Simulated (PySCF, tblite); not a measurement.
# C4H9BO2Si: geometry, infrared bands and NMR shifts

What infrared bands and NMR shifts should C4H9BO2Si (`BC1=CO[Si@@H]1OCC`) show?

The runs use tblite 0.8.0 and PySCF 2.14.0, with density-fitted response routines of our own; the level of theory stands in each step. All values are computed, except where a source is named. Atoms count from 0, in the outputs and in this text.

**1. The molecule as given**

17 atoms, charge 0, multiplicity 1; geometry from: force field or distance geometry start.

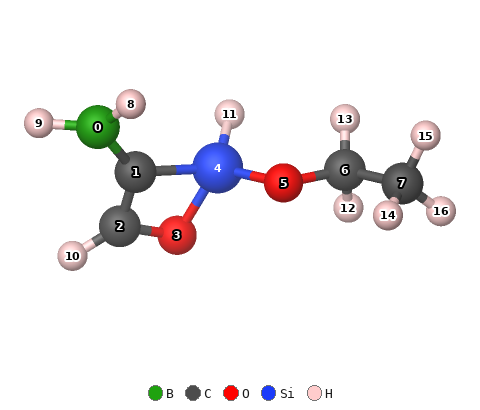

The starting geometry (boron green, carbon dark grey, oxygen red, silicon blue, hydrogen pink), atoms numbered.

**2. Optimising the geometry with GFN2-xTB**

The job: settings as JSON, then the geometry in Å.

```
{"job": {"kind": "relax", "xc": "GFN2-xTB", "basis": "xTB"}, "charge": 0, "multiplicity": 1}
B     -3.078900     0.972000     0.909300
C     -2.221000     0.216600    -0.173200
C     -2.440800    -0.809600    -0.924300
O     -1.248100    -0.869200    -1.572700
Si    -0.542700     0.437800    -0.761500
O      0.715800     0.089200     0.337500
C      1.965300     0.456800    -0.174400
C      3.065400     0.140200     0.827700
H     -2.499000     1.366600     1.858100
H     -4.249000     1.009200     0.759800
H     -3.357300    -1.436600    -1.037900
H     -0.295100     1.611400    -1.620400
H      2.122500    -0.203100    -1.055700
H      1.946500     1.512500    -0.488200
H      2.753700    -0.591100     1.586700
H      3.461500     1.078500     1.276700
H      3.894400    -0.319800     0.242600
```

The run is started by

```
$ OMP_NUM_THREADS=1 python probes_run.py task.json out
```

The driver reads the jobs from task.json and runs them one after another.

Output:

```text
step      E/eV     max force
  0    -659.08868    7.880
  1    -659.59772    3.854
  2    -659.81385    1.164
  3    -659.90118    0.926
  4    -659.97932    0.734
  5    -660.01165    0.404
  6    -660.04456    0.524
  7    -660.07654    0.483
  8    -660.10999    0.491
  9    -660.13368    0.440
 10    -660.15104    0.314
 11    -660.16174    0.296
 12    -660.17023    0.208
 13    -660.17773    0.188
 14    -660.18440    0.195
 15    -660.19132    0.231
 16    -660.20023    0.253
 17    -660.21229    0.305
 18    -660.22683    0.399
 19    -660.24073    0.338
 20    -660.25105    0.229
 21    -660.25820    0.194
 22    -660.26514    0.182
 23    -660.27273    0.242
 24    -660.27953    0.214
 25    -660.28501    0.181
 26    -660.28934    0.162
 27    -660.29321    0.161
 28    -660.29779    0.191
 29    -660.30329    0.198
 30    -660.30953    0.203
 31    -660.31690    0.234
 32    -660.32502    0.234
 33    -660.33211    0.232
 34    -660.33795    0.239
 35    -660.34272    0.234
 36    -660.34785    0.286
 37    -660.35447    0.216
 38    -660.36385    0.176
 39    -660.36676    0.145
 40    -660.37209    0.156
 41    -660.37689    0.172
 42    -660.38067    0.186
 43    -660.38411    0.142
 44    -660.38700    0.156
 45    -660.38911    0.135
 46    -660.39082    0.099
 47    -660.39227    0.089
 48    -660.39336    0.081
 49    -660.39427    0.080
 50    -660.39522    0.064
 51    -660.39622    0.078
 52    -660.39719    0.066
 53    -660.39798    0.059
 54    -660.39861    0.050
 55    -660.39910    0.043
 56    -660.39941    0.040
 57    -660.39960    0.041
 58    -660.39977    0.041
 59    -660.39997    0.036
 60    -660.40021    0.037
 61    -660.40046    0.050
 62    -660.40070    0.051
 63    -660.40094    0.040
 64    -660.40115    0.027
 65    -660.40126    0.019
 66    -660.40130    0.014
 67    -660.40132    0.012
 68    -660.40136    0.011
 69    -660.40140    0.014
 70    -660.40144    0.016
 71    -660.40146    0.015
 72    -660.40148    0.013
 73    -660.40151    0.012
 74    -660.40155    0.016
 75    -660.40158    0.016
 76    -660.40161    0.014
 77    -660.40165    0.015
 78    -660.40169    0.019
 79    -660.40176    0.020
 80    -660.40184    0.024
 81    -660.40192    0.021
 82    -660.40202    0.020
 83    -660.40215    0.028
 84    -660.40231    0.030
 85    -660.40247    0.025
 86    -660.40260    0.022
 87    -660.40271    0.021
 88    -660.40280    0.023
 89    -660.40288    0.019
 90    -660.40295    0.020
 91    -660.40301    0.017
 92    -660.40305    0.015
 93    -660.40308    0.011
 94    -660.40311    0.013
 95    -660.40314    0.011
 96    -660.40317    0.016
 97    -660.40320    0.017
 98    -660.40323    0.014
 99    -660.40326    0.012
100    -660.40330    0.013
101    -660.40335    0.014
102    -660.40339    0.016
103    -660.40344    0.016
104    -660.40349    0.017
105    -660.40356    0.021
106    -660.40366    0.026
107    -660.40377    0.023
108    -660.40386    0.023
109    -660.40392    0.021
110    -660.40397    0.021
111    -660.40404    0.019
112    -660.40411    0.016
113    -660.40414    0.016
114    -660.40417    0.015
115    -660.40420    0.014
116    -660.40424    0.014
117    -660.40428    0.014
118    -660.40433    0.019
119    -660.40442    0.026
120    -660.40468    0.082
121    -660.40546    0.094
122    -660.40117    0.356
123    -660.40979    0.255
124    -660.41606    0.232
125    -660.41945    0.289
126    -660.41763    0.396
127    -660.42801    0.243
128    -660.42436    0.500
129    -660.43206    0.297
130    -660.43244    0.194
131    -660.43858    0.125
132    -660.44077    0.120
133    -660.44312    0.168
134    -660.44779    0.195
135    -660.45002    0.147
136    -660.45401    0.141
137    -660.46258    0.180
138    -660.46481    0.160
139    -660.46709    0.162
140    -660.47025    0.130
141    -660.47237    0.233
142    -660.47589    0.136
143    -660.47896    0.170
144    -660.48110    0.200
145    -660.48314    0.141
146    -660.48583    0.093
147    -660.48732    0.096
148    -660.48869    0.086
149    -660.48930    0.082
150    -660.48962    0.066
151    -660.49007    0.047
152    -660.49057    0.032
153    -660.49094    0.034
154    -660.49127    0.036
155    -660.49157    0.040
156    -660.49203    0.056
157    -660.49277    0.074
158    -660.49356    0.068
159    -660.49419    0.058
160    -660.49485    0.055
161    -660.49561    0.062
162    -660.49664    0.075
163    -660.49797    0.083
164    -660.49937    0.076
165    -660.50052    0.080
166    -660.50122    0.056
167    -660.50172    0.056
168    -660.50215    0.050
169    -660.50274    0.034
170    -660.50305    0.032
171    -660.50355    0.035
172    -660.50392    0.059
173    -660.50433    0.051
174    -660.50466    0.034
175    -660.50493    0.037
176    -660.50513    0.036
177    -660.50529    0.030
178    -660.50538    0.017
179    -660.50542    0.016
180    -660.50544    0.010
181    -660.50546    0.010
```

Along the way: (not every step is listed)

```tsv
step	energy from step 0 (eV)	largest force (eV/Å)
0	0.0000	7.8804
1	-0.5090	3.8537
2	-0.7252	1.1639
3	-0.8125	0.9257
4	-0.8906	0.7344
5	-0.9230	0.4040
6	-0.9559	0.5241
7	-0.9879	0.4835
8	-1.0213	0.4914
24	-1.1909	0.2144
40	-1.2834	0.1559
56	-1.3107	0.0399
72	-1.3128	0.0130
88	-1.3141	0.0227
104	-1.3148	0.0173
120	-1.3160	0.0821
136	-1.3653	0.1411
152	-1.4019	0.0324
168	-1.4135	0.0500
176	-1.4165	0.0361
177	-1.4166	0.0300
178	-1.4167	0.0168
179	-1.4167	0.0163
180	-1.4168	0.0103
181	-1.4168	0.0102
```

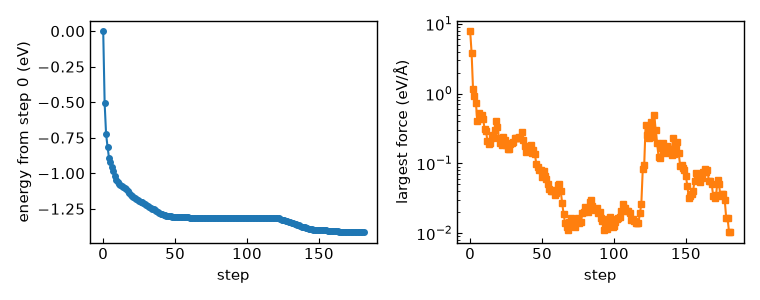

Energy and force, step by step.

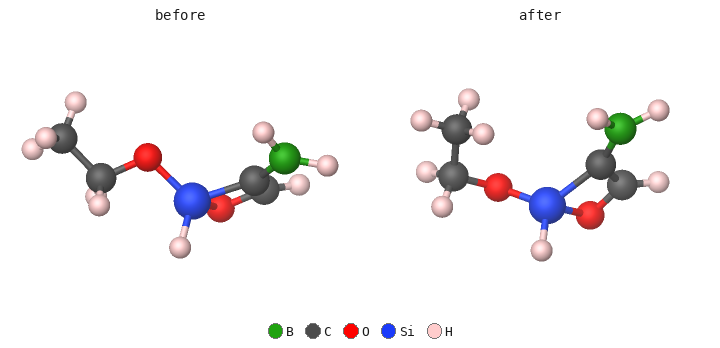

Before and after, at one scale.

Distances of close pairs at the start and the end, largest changes first:

```tsv
bond	before (Å)	after (Å)	change (Å)
C1–Si4	1.792	1.900	+0.107
Si4–O5	1.707	1.606	-0.101
C1–C2	1.291	1.355	+0.065
B0–C1	1.574	1.513	-0.062
C2–H10	1.116	1.079	-0.037
C7–H16	1.114	1.086	-0.028
C7–H15	1.113	1.087	-0.026
O3–Si4	1.692	1.713	+0.021
```

The final coordinates are the input of the step that follows.

**3. Harmonic vibrations with GFN2-xTB**

The job: settings as JSON, then the geometry in Å.

```
{"job": {"kind": "ir", "xc": "GFN2-xTB", "basis": "xTB"}, "charge": 0, "multiplicity": 1}
B     -2.355618     0.755327     1.409191
C     -1.813783     0.295111     0.073965
C     -2.370154    -0.476841    -0.891182
O     -1.501668    -0.613169    -1.917794
Si    -0.379840     0.439205    -1.163510
O      1.015532    -0.349963    -1.062769
C      2.219950     0.140735    -0.538464
C      2.142913     0.320596     0.968726
H     -1.764872     1.535460     2.053860
H     -3.366937     0.313768     1.802079
H     -3.332968    -0.954077    -0.987817
H     -0.310283     1.665863    -1.945160
H      2.989657    -0.591630    -0.799184
H      2.461881     1.094881    -1.019795
H      1.880991    -0.623441     1.438894
H      1.377245     1.052118     1.214429
H      3.100955     0.657548     1.354621
```

Output:

```text
mode    cm-1     km/mol
  1      37.4      0.22
  2      54.6      0.40
  3     116.4      1.09
  4     137.5      4.07
  5     198.2      0.62
  6     212.9      1.54
  7     232.2      1.67
  8     252.9      1.86
  9     262.5      4.46
 10     415.6     39.53
 11     440.9      8.99
 12     527.8     34.19
 13     580.4     33.21
 14     597.4     70.68
 15     705.9     65.95
 16     724.4     84.71
 17     811.5     80.16
 18     820.6    208.42
 19     837.4      3.51
 20     851.3     32.09
 21     858.2      4.19
 22     991.5     51.38
 23    1090.5    112.05
 24    1094.8    125.66
 25    1134.5     27.49
 26    1148.3     31.82
 27    1171.8    317.70
 28    1196.1    159.21
 29    1257.7      6.84
 30    1265.1     26.67
 31    1333.2      4.48
 32    1399.2      9.90
 33    1473.5      5.77
 34    1479.6      0.42
 35    1490.4      3.91
 36    1561.8    362.86
 37    2321.0    282.20
 38    2613.2    167.00
 39    2640.7    161.12
 40    2914.1     53.49
 41    2950.2     29.26
 42    3045.0     21.73
 43    3049.1     20.75
 44    3052.4     25.58
 45    3069.7     54.49
```

The strongest bands and the atoms that carry them (share of the mass-weighted mode):

```tsv
cm⁻¹	km/mol	atoms
821	208.4	H8 34 %, H9 32 %, B0 26 %
1095	125.7	C6 20 %, H10 16 %, C7 16 %, O3 11 %
1172	317.7	O5 43 %, C6 30 %
1196	159.2	H10 26 %, C2 19 %, H8 18 %, C1 12 %
1562	362.9	C1 57 %, C2 35 %
2321	282.2	H11 97 %
2613	167.0	H8 52 %, H9 44 %
2641	161.1	H9 48 %, H8 40 %, B0 11 %
```

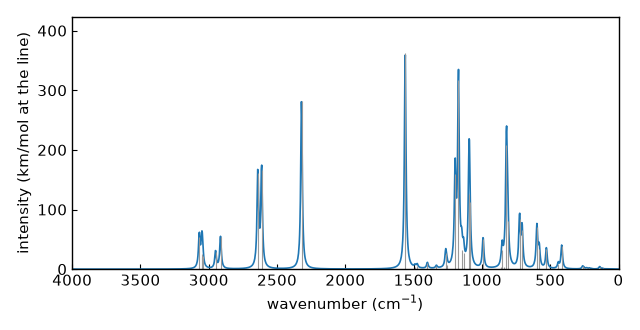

The infrared spectrum from these modes, unscaled. Lines are broadened to a width of 14 cm⁻¹ (Lorentzian).

**4. Shielding tensors: PBE0/pcSseg-1**

Settings changed since step 3:

```diff
@@ -1,2 +1,2 @@
-{"job": {"kind": "ir", "xc": "GFN2-xTB", "basis": "xTB"}, "charge": 0, "multiplicity": 1}
+{"job": {"kind": "nmr", "xc": "PBE0", "basis": "pcSseg-1"}, "charge": 0, "multiplicity": 1}
 B     -2.355618     0.755327     1.409191
```

With the program's defaults for keys left out, this is: GIAO PBE0/pcSseg-1 NMR shielding, non-relativistic, gas phase.

Output:

```text
coarse grid: 14808 points
cycle   1  E = -621.8548403755  dE =  1.191e+00  |g| = 9.093e-01  |ddm| = 3.661e+00
cycle   2  E = -621.6542484246  dE =  2.006e-01  |g| = 1.389e+00  |ddm| = 1.696e+00
cycle   3  E = -622.0097536302  dE = -3.555e-01  |g| = 1.636e-01  |ddm| = 1.140e+00
cycle   4  E = -622.0148944389  dE = -5.141e-03  |g| = 7.324e-02  |ddm| = 2.044e-01
cycle   5  E = -622.0160708600  dE = -1.176e-03  |g| = 2.834e-02  |ddm| = 7.509e-02
cycle   6  E = -622.0162470454  dE = -1.762e-04  |g| = 6.055e-03  |ddm| = 2.704e-02
cycle   7  E = -622.0162542003  dE = -7.155e-06  |g| = 2.125e-03  |ddm| = 5.721e-03
final grid: 138736 points
cycle   8  E = -622.0829264309  dE = -2.439e-05  |g| = 1.352e-02  |ddm| = 2.417e-02
cycle   9  E = -622.0828688499  dE =  5.758e-05  |g| = 2.203e-02  |ddm| = 2.295e-02
cycle  10  E = -622.0829600539  dE = -9.120e-05  |g| = 2.454e-03  |ddm| = 1.592e-02
cycle  11  E = -622.0829614040  dE = -1.350e-06  |g| = 4.955e-04  |ddm| = 2.159e-03
cycle  12  E = -622.0829614500  dE = -4.600e-08  |g| = 1.869e-04  |ddm| = 5.417e-04
cycle  13  E = -622.0829614577  dE = -7.725e-09  |g| = 3.239e-05  |ddm| = 1.754e-04
cycle  14  E = -622.0829614579  dE = -2.130e-10  |g| = 1.017e-05  |ddm| = 3.491e-05
converged SCF energy = -622.0829614579

GIAO shielding tensors (ppm)
atom      isotropic    diamagn.    paramagn.     s11        s22        s33       span
  0 B       40.448     194.674    -154.226    -12.209     -3.781    137.336    149.545
  1 C       48.305     258.901    -210.596    -35.368     43.430    136.854    172.222
  2 C       -7.908     257.455    -265.363   -122.039      4.351     93.964    216.003
  3 O      102.325     400.752    -298.427     -6.295     76.008    237.263    243.558
  4 Si     350.651     881.319    -530.668    320.223    359.625    372.106     51.884
  5 O      252.571     398.576    -146.005    196.832    256.573    304.308    107.476
  6 C      124.254     241.769    -117.515     92.070    113.934    166.758     74.687
  7 C      163.169     250.510     -87.341    145.140    161.988    182.379     37.239
  8 H       25.504      31.433      -5.929     19.975     27.653     28.885      8.909
  9 H       25.263      29.996      -4.733     20.184     27.495     28.111      7.927
 10 H       23.288      30.529      -7.241     22.062     22.941     24.862      2.800
 11 H       26.170      29.531      -3.361     23.085     23.875     31.550      8.465
 12 H       27.398      27.782      -0.384     22.191     27.068     32.934     10.743
 13 H       27.450      28.896      -1.446     22.792     27.293     32.265      9.472
 14 H       29.912      31.447      -1.536     27.066     27.976     34.693      7.628
 15 H       30.458      32.642      -2.184     26.704     29.695     34.975      8.271
 16 H       30.462      28.236       2.227     26.643     27.351     37.393     10.750
```

It took 64 s on 1 thread of Arm Neoverse N1, shared host; peak memory 0.89 GiB.

The references, computed at this level on geometries of the same kind, shield at (ppm): 1H TMS 31.72, 13C TMS 186.9, 29Si TMS 349.2, 17O H2O 336.1, 11B BF3·OEt2 100.1. Their shielding less the atom's gives the shift. The references are single molecules in the gas phase, so shifts against H2O, NH3, PH3, H3PO4 or CFCl3 are not on the usual liquid scales and can be off by tens of ppm. Atoms listed in one row are averaged.

```tsv
atoms	environment	σ (ppm)	δ (ppm)	δ scaled to CDCl3
C2	alkene carbon bearing oxygen	-7.9	194.8	188.2
C1	β carbon of an enol-ether or enamine type C=C	48.3	138.6	133.4
C6	sp3 CH2 bonded to O	124.3	62.7	59.3
C7	methyl carbon	163.2	23.8	21.3
H10	hydrogen on an alkene carbon bearing oxygen	23.29	8.43	8.05
H8, H9	hydrogen on a boron bonded to C	25.38	6.33	–
H11	hydrogen on a silicon bonded to C, 2 O, in a 4-membered ring	26.17	5.55	–
H12	hydrogen on an sp3 CH2 bonded to O	27.40	4.32	4.18
H13	hydrogen on an sp3 CH2 bonded to O	27.45	4.27	4.13
H14, H15, H16	hydrogen on a methyl carbon	30.28	1.44	1.46
B0	boron bonded to C, 2 H	40.4	59.6	–
O3	oxygen bonded to C, Si, in a 4-membered ring	102.3	233.8	–
O5	oxygen bonded to C, Si	252.6	83.5	–
Si4	silicon bonded to C, 2 O, H, in a 4-membered ring	350.7	-1.5	–
```

The scaled column applies a straight-line fit of computed shieldings to shifts measured in CDCl3 (root-mean-square error 0.16 ppm for H, 1.9 ppm for C).

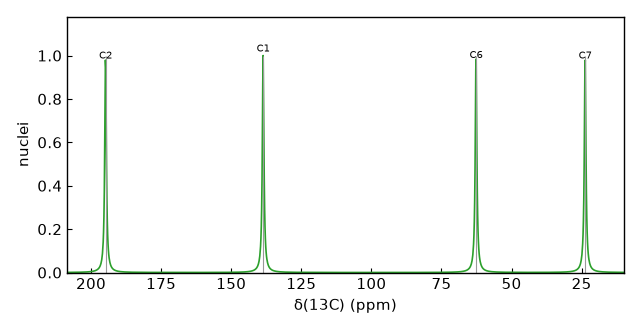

13C lines at the computed shifts, without couplings. Lines are broadened to a width of 0.68 ppm (Lorentzian).

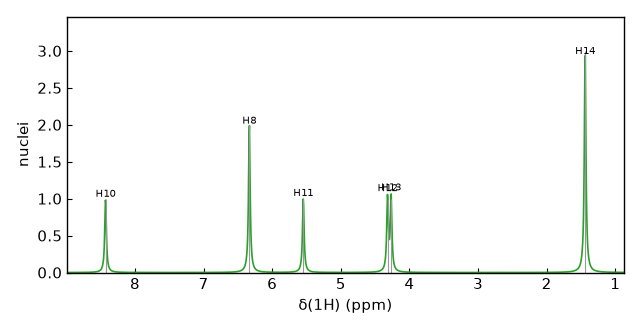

1H lines at the computed shifts, without couplings. Lines are broadened to a width of 0.03 ppm (Lorentzian).

The run also stored atomic charges by several schemes (e):

```tsv
atoms	Mulliken	IAO	Hirshfeld	ESP fit
B0	0.19	-0.05	0.08	0.25
C1	-0.66	-0.50	-0.22	-0.57
C2	0.27	0.16	0.09	0.29
O3	-0.52	-0.58	-0.21	-0.47
Si4	1.06	1.31	0.47	0.94
O5	-0.60	-0.62	-0.21	-0.47
C6	0.04	-0.04	0.02	0.26
C7	-0.32	-0.43	-0.12	-0.28
```

IAO charges:

B0 -0.05; C1 -0.50; C2 0.16; O3 -0.58; Si4 1.31; O5 -0.62; C6 -0.04; C7 -0.43; H8 0.00; H9 0.00; H10 0.17; H11 -0.15; H12 0.15; H13 0.12; H14 0.15; H15 0.14; H16 0.15

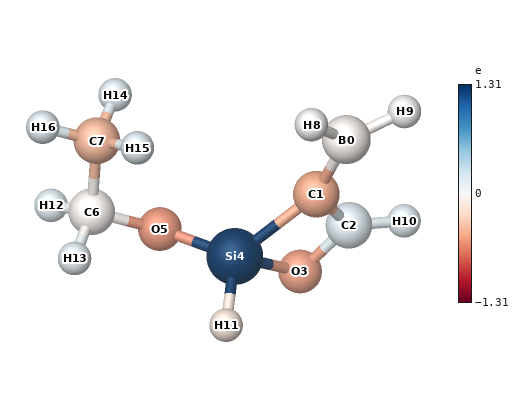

IAO charges, as colours on the atoms.

Mayer bond orders: B0–C1 1.14, C1–C2 1.56, C2–O3 1.06, O3–Si4 0.83, Si4–O5 1.07, O5–C6 0.86, C6–C7 1.06, Si4–C1 0.88.

Ring of atoms C1, C2, O3, Si4: NICS(0) 0.0, NICS(1) -1.8, NICS(1)zz 2.6 ppm (means of both faces).

The fields below are evaluated on a grid from the run's orbitals.

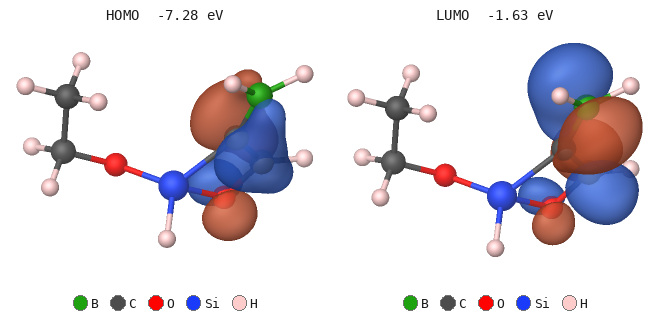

PBE0/pcSseg-1 orbitals near the gap, drawn at the value that encloses 70 % of each; the two colours are the two signs.

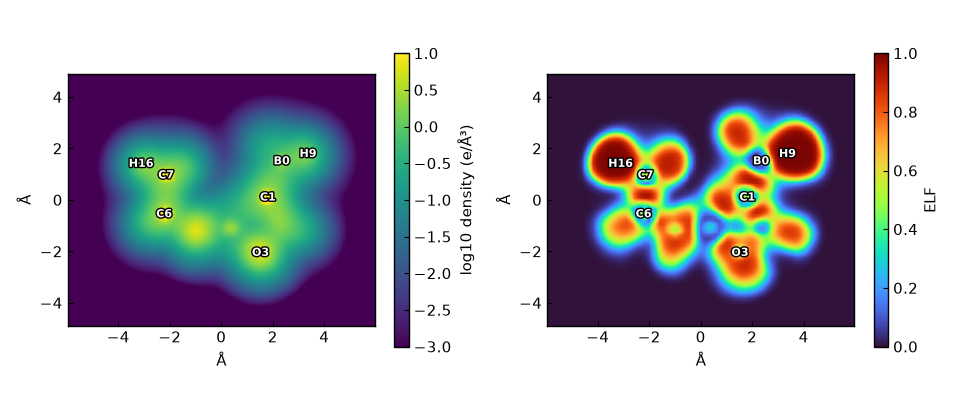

Density (left) and ELF (right) in a plane through or near 7 of the atoms.

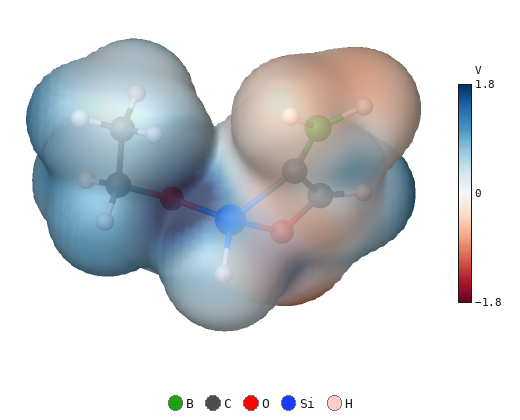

Electrostatic potential on the surface of density 0.002 e/bohr³; red is low, blue high. It runs from -1.28 V near O3 to 1.80 V near H15.

**5. What came out**

| quantity | value |
| --- | --- |
| strongest single infrared mode (GFN2-xTB) | 1562 cm⁻¹, 363 km/mol |
| zero-point energy (GFN2-xTB) | 77.8 kcal/mol |
| 13C shifts against TMS (PBE0/pcSseg-1) | 194.8, 138.6, 62.7, 23.8 ppm |
| 1H shifts against TMS (PBE0/pcSseg-1, means over atoms taken as alike) | 8.43, 6.33, 5.55, 4.32, 4.27, 1.44 ppm |
| 11B shifts against BF3·OEt2 (PBE0/pcSseg-1) | 59.6 ppm |
| 17O shifts against H2O (PBE0/pcSseg-1) | 233.8, 83.5 ppm |
| 29Si shifts against TMS (PBE0/pcSseg-1) | -1.5 ppm |
| surface potential, least and greatest | -1.28 V and 1.80 V |

In words: Over 181 steps the energy fell by 1.417 eV; of the close pairs, C1–Si4 changed most, 1.792 to 1.900 Å. All 45 modes are real, so the xTB geometry is a minimum. The strongest single mode, at 1562 cm⁻¹, moves mainly C1 and C2. GFN2-xTB is a fitted tight-binding method: band positions and strengths are rough. Its intensities can rank the bands wrongly. C2 (alkene carbon bearing oxygen) lies farthest downfield among carbon, at 194.8 ppm; an sp2 carbon further deshielded by the attached heteroatom. At PBE0/pcSseg-1: The largest span, 244 ppm, is at O3, where the paramagnetic term is -298 ppm. At PBE0/pcSseg-1, counted by nearest atom on the grid, the HOMO lies on C1 44 %; O3 27 %, the LUMO on B0 32 %; C2 29 %.
